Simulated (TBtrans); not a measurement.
# Conductance against thickness: layers of Ta in Au(100), on the host's sites

Runs of layers of Ta in Au(100), on the host's sites, by PBE in SIESTA and TBtrans, SZP basis; each point is a run of its own. The atoms stand where they were built, without relaxation. Spin–orbit coupling is left out. Both spins are treated alike.

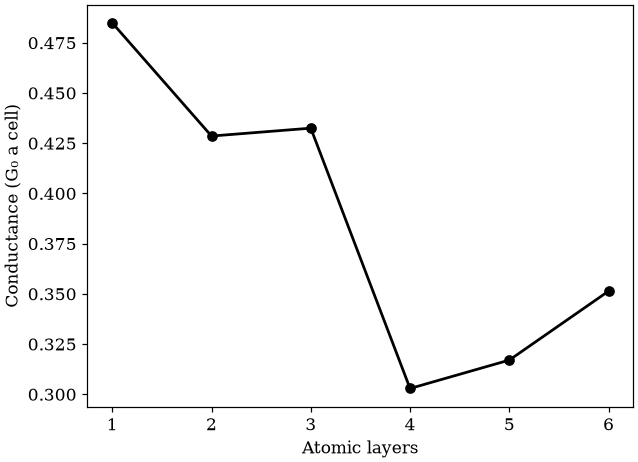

With one layer the conductance is 0.485 G₀ a cell, with six it is 0.351. It rises and falls from point to point rather than steadily; interference in the film and the limited mesh of k-points can both do that. In the plane the film is squeezed or stretched to the host's lattice.

| Atomic layers | Conductance (G₀ a cell) |
| --- | --- |
| 1 | 0.485 |
| 2 | 0.429 |
| 3 | 0.432 |
| 4 | 0.303 |
| 5 | 0.317 |
| 6 | 0.351 |

Unless a measurement is named, the values are calculated.

Wall times in the study that this comes from, which may hold more runs than are used here (TBtrans, transmission, PBE, k-mesh 10×10×2, basis SZP, transverse mesh 18×18), all on 4 MPI ranks of Arm Neoverse V2, shared host:

| formula | atoms | wall time |
| --- | --- | --- |
| TaAu13 | 14 | 33 s |
| TaAu6 | 14 | 33 s |
| Ta3Au13 | 16 | 34 s |
| TaAu3 | 16 | 34 s |
| Ta5Au13 | 18 | 35 s |
| TaAu2 | 18 | 35 s |

Each time is that of one step. Some steps read the files of earlier runs, which need not all be listed here.
